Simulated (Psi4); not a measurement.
# Single-point calculation, with input and output: C₄H₆

C₄H₆, SMILES C=C1CC1, computed with MP3/def2-SVP, RHF (Psi4 1.11).

The geometry comes from this level: PBE0-D4/def2-TZVP.

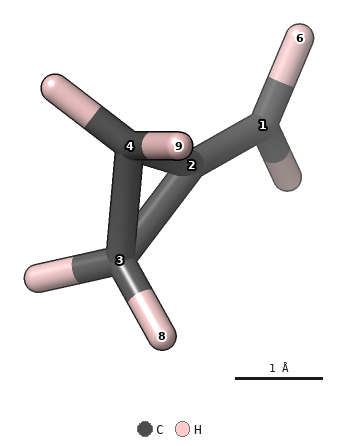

Fig. 1: The structure as given in the input (stick view, seen at a tilt; atoms are numbered from 1 in the order of the input). Bond lengths as drawn: C–C 1.31 to 1.53 Å and C–H 1.08 to 1.09 Å.

Input (job.py):
```python
import psi4

psi4.set_memory(2200000000)
psi4.set_num_threads(1)
psi4.set_output_file('output.dat', False)

with open('c4h6.xyz') as f:
    atoms = ''.join(f.readlines()[2:])
molecule = psi4.geometry('0 1\n' + atoms + 'symmetry c1')

psi4.set_options({
    'basis': 'def2-SVP',
    'puream': True,
    'e_convergence': 1e-09,
    'd_convergence': 1e-08,
    'scf_type': 'pk',
    'num_frozen_docc': 4,
    'mp_type': 'conv',
})

energy_value, wavefunction = psi4.energy('mp3', molecule=molecule, return_wfn=True)
print(f'mp3 energy: {energy_value:.10f} Eh')
```

File c4h6.xyz:
```
10
C4H6
C     -1.246550     0.749310    -0.827290
C     -0.267200     0.160900    -0.177320
C      0.559730    -1.024530     0.014480
C      0.756050     0.233700     0.858730
H     -1.784520     0.237140    -1.617880
H     -1.546990     1.765000    -0.593050
H      0.122140    -1.892780     0.496620
H      1.316520    -1.257730    -0.727620
H      1.642590     0.831980     0.674530
H      0.448240     0.197000     1.898790
```

Hardware: 1 thread of Intel Xeon @ 2.50GHz (Skylake/Cascade Lake), 160 GiB of memory available, shared host.

Command:
```bash
python job.py
```

What the program printed:
```
Psi4 1.11 release

   => Loading Basis Set <=

    Name: DEF2-SVP
    Role: ORBITAL
    Keyword: BASIS

         ---------------------------------------------------------
                                   SCF
                              RHF Reference
                        1 Threads,   2098 MiB Core
         ---------------------------------------------------------

  ==> Geometry <==

    Molecular point group: c1
    Full point group: C1

    Geometry (in Angstrom), charge = 0, multiplicity = 1:

       Center              X                  Y                   Z               Mass
    ------------   -----------------  -----------------  -----------------  -----------------
         C           -1.206286658732     0.725030447413    -0.800565423241    12.000000000000
         C           -0.226936658732     0.136620447413    -0.150595423241    12.000000000000
         C            0.599993341268    -1.048809552587     0.041204576759    12.000000000000
         C            0.796313341268     0.209420447413     0.885454576759    12.000000000000
         H           -1.744256658732     0.212860447413    -1.591155423241     1.007825032230
         H           -1.506726658732     1.740720447413    -0.566325423241     1.007825032230
         H            0.162403341268    -1.917059552587     0.523344576759     1.007825032230
         H            1.356783341268    -1.282009552587    -0.700895423241     1.007825032230
         H            1.682853341268     0.807700447413     0.701254576759     1.007825032230
         H            0.488503341268     0.172720447413     1.925514576759     1.007825032230

  Running in c1 symmetry.

  Rotational constants: A =      0.65889  B =      0.23161  C =      0.18391 [cm^-1]
  Rotational constants: A =  19752.91342  B =   6943.48379  C =   5513.59584 [MHz]
  Nuclear repulsion =  109.841328026257159

  Charge       = 0
  Multiplicity = 1
  Electrons    = 30
  Nalpha       = 15
  Nbeta        = 15

  ==> Algorithm <==

  SCF Algorithm Type is PK.
  DIIS enabled.
  MOM disabled.
  Fractional occupation disabled.
  Guess Type is SAD.
  Energy threshold   = 1.00e-09
  Density threshold  = 1.00e-08
  Integral threshold = 1.00e-12

  ==> Primary Basis <==

  Basis Set: DEF2-SVP
    Blend: DEF2-SVP
    Number of shells: 42
    Number of basis functions: 86
    Number of Cartesian functions: 90
    Spherical Harmonics?: true
    Max angular momentum: 2

  ==> Integral Setup <==

  Using in-core PK algorithm.
   Calculation information:
      Number of atoms:                  10
      Number of AO shells:              42
      Number of primitives:             78
      Number of atomic orbitals:        90
      Number of basis functions:        86

      Integral cutoff                 1.00e-12
      Number of threads:                 1

  Performing in-core PK
  Using 13998822 doubles for integral storage.
  We computed 400288 shell quartets total.
  Whereas there are 408156 unique shell quartets.

  ==> DiskJK: Disk-Based J/K Matrices <==

    J tasked:                  Yes
    K tasked:                  Yes
    wK tasked:                  No
    Memory [MiB]:             1573
    Schwarz Cutoff:          1E-12

  Minimum eigenvalue in the overlap matrix is 1.6377311918E-03.
  Reciprocal condition number of the overlap matrix is 2.6867259753E-04.
    Using symmetric orthogonalization.

  ==> Pre-Iterations <==

  SCF Guess: Superposition of Atomic Densities via on-the-fly atomic UHF (no occupation information).

   -------------------------
    Irrep   Nso     Nmo
   -------------------------
     A         86      86
   -------------------------
    Total      86      86
   -------------------------

  ==> Iterations <==

                        Total Energy        Delta E     RMS |[F,P]|

   @RHF iter SAD:  -154.33668506892374   -1.54337e+02   0.00000e+00
   @RHF iter   1:  -154.68674170804042   -3.50057e-01   4.14428e-03 DIIS/ADIIS
   @RHF iter   2:  -154.76572054949247   -7.89788e-02   1.61621e-03 DIIS/ADIIS
   @RHF iter   3:  -154.77670440255980   -1.09839e-02   4.12149e-04 DIIS/ADIIS
   @RHF iter   4:  -154.77774013554910   -1.03573e-03   1.40156e-04 DIIS/ADIIS
   @RHF iter   5:  -154.77784217649543   -1.02041e-04   3.45855e-05 DIIS
   @RHF iter   6:  -154.77784923376871   -7.05727e-06   8.03600e-06 DIIS
   @RHF iter   7:  -154.77784977750633   -5.43738e-07   3.44281e-06 DIIS
   @RHF iter   8:  -154.77784987542753   -9.79212e-08   1.11584e-06 DIIS
   @RHF iter   9:  -154.77784988778222   -1.23547e-08   2.03289e-07 DIIS
   @RHF iter  10:  -154.77784988830311   -5.20885e-10   4.18193e-08 DIIS
   @RHF iter  11:  -154.77784988832573   -2.26237e-11   4.96909e-09 DIIS
  Energy and wave function converged.

  ==> Post-Iterations <==

    Orbital Energies [Eh]
    ---------------------

    Doubly Occupied:

       1A    -11.242781     2A    -11.237330     3A    -11.236843
       4A    -11.228531     5A     -1.147489     6A     -0.967222
       7A     -0.825160     8A     -0.723918     9A     -0.649010
      10A     -0.641479    11A     -0.597315    12A     -0.522160
      13A     -0.441902    14A     -0.425082    15A     -0.364319

    Virtual:

      16A      0.155381    17A      0.196614    18A      0.227498
      19A      0.232591    20A      0.252265    21A      0.264227
      22A      0.300583    23A      0.339569    24A      0.407635
      25A      0.435691    26A      0.474863    27A      0.521071
      28A      0.617870    29A      0.638003    30A      0.645573
      31A      0.675798    32A      0.757244    33A      0.786520
      34A      0.832201    35A      0.862913    36A      0.873714
      37A      0.899760    38A      0.899977    39A      0.904494
      40A      0.914447    41A      0.926002    42A      0.926331
      43A      0.960869    44A      0.964460    45A      1.073339
      46A      1.131833    47A      1.204531    48A      1.458895
      49A      1.463470    50A      1.469454    51A      1.561902
      52A      1.738586    53A      1.776139    54A      1.834737
      55A      1.865794    56A      1.878720    57A      1.927092
      58A      1.969742    59A      1.976080    60A      1.983563
      61A      2.070116    62A      2.089170    63A      2.089226
      64A      2.198221    65A      2.199215    66A      2.227839
      67A      2.396667    68A      2.400439    69A      2.464428
      70A      2.467302    71A      2.532309    72A      2.588133
      73A      2.633525    74A      2.680145    75A      2.830724
      76A      2.848281    77A      2.895509    78A      2.976886
      79A      3.090963    80A      3.103815    81A      3.266934
      82A      3.316504    83A      3.366866    84A      3.433763
      85A      3.486429    86A      3.702074

    Final Occupation by Irrep:
              A
    DOCC [    15 ]
    NA   [    15 ]
    NB   [    15 ]

  @RHF Final Energy:  -154.77784988832573

   => Energetics <=

    Nuclear Repulsion Energy =            109.8413280262571590
    One-Electron Energy =                -424.7372753692258129
    Two-Electron Energy =                 160.1180974546429354
    Total Energy =                       -154.7778498883257328

Computation Completed

Properties will be evaluated at   0.000000,   0.000000,   0.000000 [a0]

Properties computed using the SCF density matrix

 Multipole Moments:

 ------------------------------------------------------------------------------------
     Multipole            Electronic (a.u.)      Nuclear  (a.u.)        Total (a.u.)
 ------------------------------------------------------------------------------------

 L = 1.  Multiply by 2.5417464519 to convert [e a0] to [Debye]
 Dipole X            :         -0.3035752            0.4120741            0.1084990
 Dipole Y            :          0.1832206           -0.2484925           -0.0652719
 Dipole Z            :         -0.2014008            0.2734950            0.0720941
 Magnitude           :                                                    0.1457052

 ------------------------------------------------------------------------------------

	total time  =          2 seconds =       0.03 minutes
 MINTS: Wrapper to libmints.

   Calculation information:
      Number of threads:                 1
      Number of atoms:                  10
      Number of AO shells:              42
      Number of SO shells:              42
      Number of primitives:             78
      Number of atomic orbitals:        90
      Number of basis functions:        86

      Number of irreps:                  1
      Integral cutoff                 1.00e-12
      Number of functions per irrep: [  86 ]

 OEINTS: Overlap, kinetic, potential, dipole, and quadrupole integrals
         stored in file 35.

      Computing two-electron integrals...done
      Computed 6782823 non-zero two-electron integrals.
        Stored in file 33.

  Module OCC Options:
  ----------------------------------------------------------------------------
  ACTIVE                        => (empty)
  BASIS_RELATIVISTIC            => (empty)
  BENCH                         => (empty)
  CACHELEVEL                    => (empty)
  CCL_ENERGY                    => (empty)
  CC_MAXITER                    => (empty)
  CC_TYPE                       => (empty)
  CEPA_OS_SCALE                 => (empty)
  CEPA_SOS_SCALE                => (empty)
  CEPA_SS_SCALE                 => (empty)
  CEPA_TYPE                     => (empty)
  CI_TYPE                       => (empty)
  CUBEPROP_BASIS_FUNCTIONS      => (empty)
  CUBEPROP_FILEPATH             => (empty)
  CUBEPROP_ISOCONTOUR_THRESHOLD => (empty)
  CUBEPROP_ORBITALS             => (empty)
  CUBEPROP_TASKS                => (empty)
  CUBIC_BASIS_TOLERANCE         => (empty)
  CUBIC_BLOCK_MAX_POINTS        => (empty)
  CUBIC_GRID_OVERAGE            => (empty)
  CUBIC_GRID_SPACING            => (empty)
  CUTOFF                        => (empty)
  DDX                           => (empty)
  DEBUG                         => (empty)
  DERTYPE                       => (empty)
  DF_BASIS_CC                   => (empty)
  DIE_IF_NOT_CONVERGED          => (empty)
  DIIS_MAX_VECS                 => (empty)
  DIIS_MIN_VECS                 => (empty)
  DKH_ORDER                     => (empty)
  DOCC                          => (empty)
  DO_DIIS                       => (empty)
  DO_LEVEL_SHIFT                => (empty)
  DO_SCS                        => (empty)
  DO_SOS                        => (empty)
  E3_SCALE                      => (empty)
  EA_POLES                      => (empty)
  EKT_EA                        => (empty)
  EKT_IP                        => (empty)
  EP_EA_POLES                   => (empty)
  EP_IP_POLES                   => (empty)
  EP_MAXITER                    => (empty)
  EXTERNAL_POTENTIAL_SYMMETRY   => (empty)
  E_CONVERGENCE                 => 1e-09           !
  FREEZE_CORE                   => (empty)
  FREEZE_CORE_POLICY            => (empty)
  FROZEN_DOCC                   => (empty)
  FROZEN_UOCC                   => (empty)
  INTEGRAL_PACKAGE              => (empty)
  IP_POLES                      => (empty)
  LEVEL_SHIFT                   => (empty)
  LITERAL_CFOUR                 => (empty)
  LS_THC_BASIS_TOLERANCE        => (empty)
  LS_THC_DF                     => (empty)
  LS_THC_PRUNING_SCHEME         => (empty)
  LS_THC_RADIAL_POINTS          => (empty)
  LS_THC_SPHERICAL_POINTS       => (empty)
  LS_THC_S_EPSILON              => (empty)
  LS_THC_WEIGHTS_TOLERANCE      => (empty)
  MAT_NUM_COLUMN_PRINT          => (empty)
  MAX_MOGRAD_CONVERGENCE        => (empty)
  MAX_RADIAL_MOMENT             => (empty)
  MBIS_D_CONVERGENCE            => (empty)
  MBIS_MAXITER                  => (empty)
  MBIS_PRUNING_SCHEME           => (empty)
  MBIS_RADIAL_POINTS            => (empty)
  MBIS_SPHERICAL_POINTS         => (empty)
  MOGRAD_DAMPING                => (empty)
  MOLDEN_WITH_VIRTUAL           => (empty)
  MO_MAXITER                    => (empty)
  MO_READ                       => (empty)
  MO_STEP_MAX                   => (empty)
  MO_WRITE                      => (empty)
  MP2_OS_SCALE                  => (empty)
  MP2_SOS_SCALE                 => (empty)
  MP2_SOS_SCALE2                => (empty)
  MP2_SS_SCALE                  => (empty)
  MP2_TYPE                      => (empty)
  MP_TYPE                       => CONV            !
  NAT_ORBS                      => (empty)
  NUM_FROZEN_DOCC               => 4               !
  NUM_FROZEN_UOCC               => (empty)
  NUM_GPUS                      => (empty)
  OCC_ORBS_PRINT                => (empty)
  OEPROP                        => (empty)
  OPT_METHOD                    => (empty)
  ORBITAL_OPTIMIZER_PACKAGE     => (empty)
  ORB_OPT                       => FALSE           !
  ORB_RESP_SOLVER               => (empty)
  ORTH_TYPE                     => (empty)
  OS_SCALE                      => (empty)
  PARENT_SYMMETRY               => (empty)
  PCG_BETA_TYPE                 => (empty)
  PCG_CONVERGENCE               => (empty)
  PCG_MAXITER                   => (empty)
  PCM                           => (empty)
  PE                            => (empty)
  PRINT                         => (empty)
  PRINT_NOONS                   => (empty)
  PROPERTIES                    => (empty)
  PROPERTIES_ORIGIN             => (empty)
  PUREAM                        => TRUE            !
  QC_MODULE                     => (empty)
  RAS1                          => (empty)
  RAS2                          => (empty)
  RAS3                          => (empty)
  RAS4                          => (empty)
  RELATIVISTIC                  => (empty)
  RELAXED                       => (empty)
  REMP_A                        => (empty)
  RESTRICTED_DOCC               => (empty)
  RESTRICTED_UOCC               => (empty)
  RMS_MOGRAD_CONVERGENCE        => (empty)
  R_CONVERGENCE                 => (empty)
  SCF_TYPE                      => PK              !
  SCREENING                     => (empty)
  SCS_TYPE                      => (empty)
  SOCC                          => (empty)
  SOS_TYPE                      => (empty)
  SPIN_SCALE_TYPE               => NONE            !
  SS_SCALE                      => (empty)
  SYMMETRIZE                    => (empty)
  TPDM_ABCD_TYPE                => (empty)
  WFN                           => (empty)
  WFN_TYPE                      => OMP3            !
  WRITER_FILE_LABEL             => (empty)
  ZORA_BASIS_TOLERANCE          => (empty)
  ZORA_NR_DEBUG                 => (empty)
  ZORA_PRUNING_SCHEME           => (empty)
  ZORA_RADIAL_POINTS            => (empty)
  ZORA_SPHERICAL_POINTS         => (empty)

 ==============================================================================
 ==============================================================================
 ==============================================================================

                             MP3

 ==============================================================================
 ==============================================================================
 ==============================================================================

	MO spaces per irreps...

	IRREP   FC    OCC   VIR  FV
	==============================
	   A     4    11    71    0
	==============================

	Computing MP2 energy using SCF MOs (Canonical MP2)...
	==============================================================================
	Nuclear Repulsion Energy (a.u.)    :   109.84132802625716
	SCF Energy (a.u.)                  :  -154.77784988832573
	REF Energy (a.u.)                  :  -154.77784988832573
	Alpha-Alpha Contribution (a.u.)    :    -0.06402463734643
	Alpha-Beta Contribution (a.u.)     :    -0.41164666342441
	Beta-Beta Contribution (a.u.)      :    -0.06402463734643
	Scaled_SS Correlation Energy (a.u.):    -0.04268309156429
	Scaled_OS Correlation Energy (a.u.):    -0.49397599610930
	SCS-MP2 Total Energy (a.u.)        :  -155.31450897599933
	SOS-MP2 Total Energy (a.u.)        :  -155.31299055077747
	SCSN-MP2 Total Energy (a.u.)       :  -155.00321661178518
	SCS-MP2-VDW Total Energy (a.u.)    :  -155.36878225485543
	SOS-PI-MP2 Total Energy (a.u.)     :  -155.35415521711991
	MP2 Correlation Energy (a.u.)      :    -0.53969593811727
	MP2 Total Energy (a.u.)            :  -155.31754582644299
	==============================================================================

	Computing MP3 energy using SCF MOs (Canonical MP3)...
	==============================================================================
	Nuclear Repulsion Energy (a.u.)    :   109.84132802625716
	SCF Energy (a.u.)                  :  -154.77784988832573
	REF Energy (a.u.)                  :  -154.77784988832573
	Alpha-Alpha Contribution (a.u.)    :    -0.06079799793653
	Alpha-Beta Contribution (a.u.)     :    -0.45449009939473
	Beta-Beta Contribution (a.u.)      :    -0.06079799793653
	MP2.5 Correlation Energy (a.u.)    :    -0.55789101669252
	MP2.5 Total Energy (a.u.)          :  -155.33574090501827
	SCS-MP3 Total Energy (a.u.)        :  -155.32360651528697
	3rd Order Energy (a.u.)            :    -0.03639015715052
	MP3 Correlation Energy (a.u.)      :    -0.57608609526779
	MP3 Total Energy (a.u.)            :  -155.35393598359352
	==============================================================================

	total time  =          4 seconds =       0.07 minutes
```

Standard output:
```
mp3 energy: -155.3539359836 Eh
```

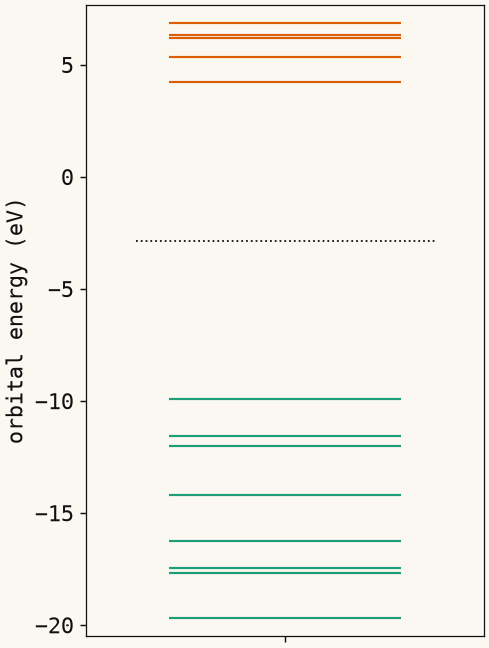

Fig. 2: Orbital energies near the frontier (SCF reference); the dotted line parts filled from empty levels, and levels within 0.02 eV of each other stand side by side. Highest filled −9.91 eV, lowest empty 4.23 eV, 14.14 eV apart.

Key numbers:

| quantity | value |
| --- | --- |
| outcome | converged |
| total energy | −155.353936 hartree |
| SCF energy | −154.777850 hartree |
| MP2 energy | −155.317546 hartree |
| correlation energy | −0.576086 hartree |
| basis functions | 86 |
| HOMO of the SCF reference | −9.91 eV |
| LUMO of the SCF reference | 4.23 eV |
| wall time | 9.3 s |
| peak memory | 0.56 GiB |
